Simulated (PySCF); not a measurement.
**C2H7B2FS2: density, localisation and related maps**

Input

```
{"job": {"kind": "uv", "xc": "B3LYP", "basis": "def2-SVPD", "nstates": 8, "ntriplets": 3}, "charge": 0, "multiplicity": 1}
B      2.374770     0.728008     0.594863
C      2.259539    -0.828210     0.487603
S      0.748710    -1.557880     1.262245
B     -0.519650    -0.539478     0.574119
S     -2.239432    -0.826674     0.980609
C     -3.051015     0.465211    -0.032108
F     -2.711972     0.366425    -1.343955
H      2.942614     1.320040    -0.235843
H      1.922857     1.283867     1.516850
H      3.084878    -1.279782     1.044624
H      2.310497    -1.229701    -0.523886
H     -0.241872     0.327323    -0.157885
H     -2.751571     1.455921     0.317937
H     -4.129031     0.314459     0.052710
```

Run with:

```sh
OMP_NUM_THREADS=1 python probes_run.py task.json out
```

Geometry: GFN2-xTB.

Method: B3LYP/def2-SVPD, SCF density, gas phase (PySCF 2.14.0).

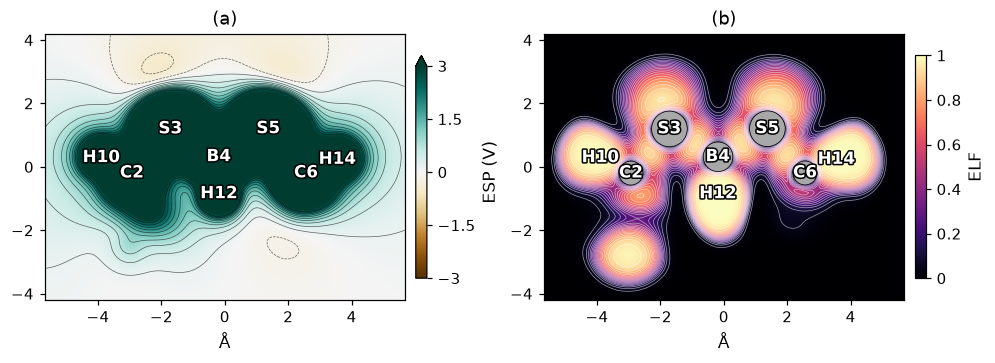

Figure 1. (a) electrostatic potential; (b) electron localisation function on the plane of atoms C2, S3 and B4. Grey discs cover the atomic cores in the ELF map.

**Interpret the plot.**

- The plane passes through C, S, B and H nuclei.
- B–S (1.77 Å): the ELF peaks at about 0.95 between the atoms (a covalent bond).
- C–S (1.83 Å): the ELF peaks at about 0.95 between the atoms (a shared electron pair).
- C–H (1.09 Å): the ELF climbs to about 1 towards the hydrogen, as it does in any bond to H: an ordinary covalent bond to hydrogen.
- B–H (1.17 Å): the ELF climbs to about 1 towards the hydrogen; a covalent bond by its length.
- The ELF also peaks beside S3 and S5, away from the bonds: lone-pair regions.
- In this plane, outside the dense part of the molecule, the potential is most negative (−0.5 V) near S3.

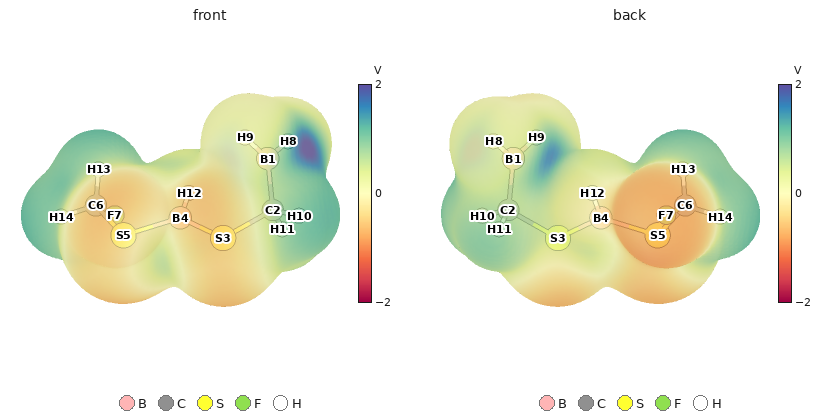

Figure 2. The electrostatic potential painted on the density surface at 0.002 e/bohr³, seen from the front and from behind; red is negative and blue positive.

**Describe the electrostatic potential map.**

The most negative region (about −0.9 V) lies over F7, the most positive (about +1.9 V) over B1.

**What dipole moment does the calculation give?**

Its dipole moment is 1.39 D.

Timing: the TDDFT B3LYP/def2-SVPD run behind this (14 atoms in its input) needed 71 s (wall time) on one thread of Arm Neoverse N1, with a peak memory of 0.85 GiB. The host was shared, so the time is rough.
